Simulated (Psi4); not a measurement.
# ClH2MgN (SMILES [NH2][Mg][Cl]): a first try and a second

Wanted: the excited states of ClH2MgN, TDHF/cc-pVDZ-DK (save jk yes).

Program for the calculation: Psi4 1.11.

## 1. The system as given

ClH2MgN has 5 atoms, charge 0, and is taken as a singlet. As SMILES, `[NH2][Mg][Cl]`. Geometry: relaxed at PBE0-D4/def2-TZVP.

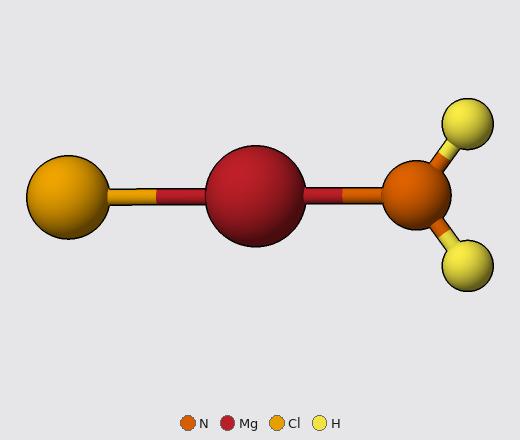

The structure, seen from a chosen angle (nitrogen orange, magnesium red, chlorine amber, hydrogen yellow).

## 2. The input as first written

Input file input.in:

```
memory 1600 MB

molecule mol {
  0 1
  N     -0.617700     0.544600    -0.444600
  Mg     0.624500    -0.561800     0.418000
  Cl     2.072300    -1.850800     1.423300
  H     -0.787700     1.519100    -0.248100
  H     -1.241500     0.275300    -1.190000
  symmetry c1
}

set {
  basis cc-pVDZ-DK
  reference rhf
  scf_type pk
  save_jk true
  docc [18]
}

from psi4.driver.procrouting.response.scf_response import tdscf_excitations
energy_value, wavefunction = energy("hf", return_wfn=True)
states = tdscf_excitations(wavefunction, states=10, tda=False)
print_variables()
```

On the command line:

```sh
psi4 input.in input.out -n 1
```

input.out:

```text
Psi4 1.11 release

   => Loading Basis Set <=

    Name: CC-PVDZ-DK
    Role: ORBITAL
    Keyword: BASIS

RuntimeError:
Fatal Error: Got 18 alpha electrons, expected 19.
DOCC and SOCC must specify the occupation of all electrons or none.

Printing out the relevant lines from the Psithon --> Python processed input file:
    core.set_global_option("REFERENCE", "rhf")
    core.set_global_option("SCF_TYPE", "pk")
    core.set_global_option("SAVE_JK", "true")
    core.set_global_option("DOCC", [18])
    from psi4.driver.procrouting.response.scf_response import tdscf_excitations
--> energy_value, wavefunction = energy("hf", return_wfn=True)
    states = tdscf_excitations(wavefunction, states=10, tda=False)
    print_variables()

!----------------------------------------------------------------------------------!
!                                                                                  !
! Fatal Error: Got 18 alpha electrons, expected 19.                                !
! DOCC and SOCC must specify the occupation of all electrons or none.              !
!                                                                                  !
!----------------------------------------------------------------------------------!

    Psi4 run time: 0:00:00.07
```

Wall time 0.9 s (1 thread of Intel Xeon Platinum 8375C at 2.90GHz (Ice Lake), shared host); peak memory 0.14 GiB.

## 3. Diagnosis

The program refused the input.

The log says `Fatal Error: Got 18 alpha electrons, expected 19.`. Cause: the orbital occupation or active space doesn't match the electron count or the lowest state. To mend it: docc at its default in place of (18).

## 4. Try two

Input file job.inp:

```
memory 1.6 GB

molecule system {
  0 1
  N     -0.617700     0.544600    -0.444600
  Mg     0.624500    -0.561800     0.418000
  Cl     2.072300    -1.850800     1.423300
  H     -0.787700     1.519100    -0.248100
  H     -1.241500     0.275300    -1.190000
}

set {
  basis     cc-pVDZ-DK
  reference rhf
  scf_type  pk
  save_jk   true
}

from psi4.driver.procrouting.response.scf_response import tdscf_excitations
e_tot, wfn = energy("scf", return_wfn=True)
states = tdscf_excitations(wfn, states=10, tda=False)
print_variables()
```

On the command line:

```sh
psi4 job.inp job.out -n 1
```

job.out, shortened:

```text
[...]
  Running in c1 symmetry.
[...]
   @RHF iter   1:  -714.25671305927187   -8.09927e-01   9.51708e-03 ADIIS/DIIS
[...]
   @RHF iter   5:  -714.41683403867421   -6.54944e-05   2.72391e-05 DIIS
[...]
**********                               WARNING                                **********
[... 28 lines left out ...]
Excited State    3 (1 A):   0.27194 au   167.55 nm f = 0.0625
[...]
Excited State    7 (1 A):   0.30940 au   147.27 nm f = 0.2807
[...]
**********                               WARNING                                **********
[... 6 lines left out ...]
[...]
```

Wall time 6.9 s (1 thread of Intel Xeon Platinum 8375C at 2.90GHz (Ice Lake), shared host); peak memory 0.33 GiB.

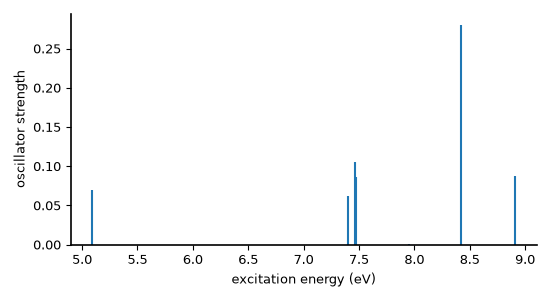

Vertical excitations as sticks.

The roots found:

```csv
excited state,energy (eV),strength,label
1,5.089,0.0697,A 1
2,6.612,0.0000,A 1
3,7.400,0.0625,A 1
4,7.468,0.1049,A 1
5,7.469,0.0868,A 1
6,7.954,0.0007,A 1
7,8.419,0.2807,A 1
8,8.742,0.0000,A 1
9,8.835,0.0000,A 1
10,8.912,0.0876,A 1
```

## 5. Results

At TDHF/cc-pVDZ-DK (save jk yes):

| quantity | value |
| --- | --- |
| ground-state or mean-field energy | -714.41684 Eh |
| dipole moment (Hartree–Fock density) | 2.54 D |
| HOMO energy (Hartree–Fock orbitals) | -9.83 eV |
| LUMO energy (Hartree–Fock orbitals) | 1.20 eV |
| HOMO–LUMO gap (Hartree–Fock orbitals) | 11.02 eV |
| lowest excitation energy | 5.09 eV |

What this shows: The brightest of the 10 transitions from the ground state lies at 8.42 eV (147 nm, f = 0.281); the lowest, at 5.09 eV, has f = 0.070. The basis was made for a relativistic Hamiltonian, but the run is non-relativistic.
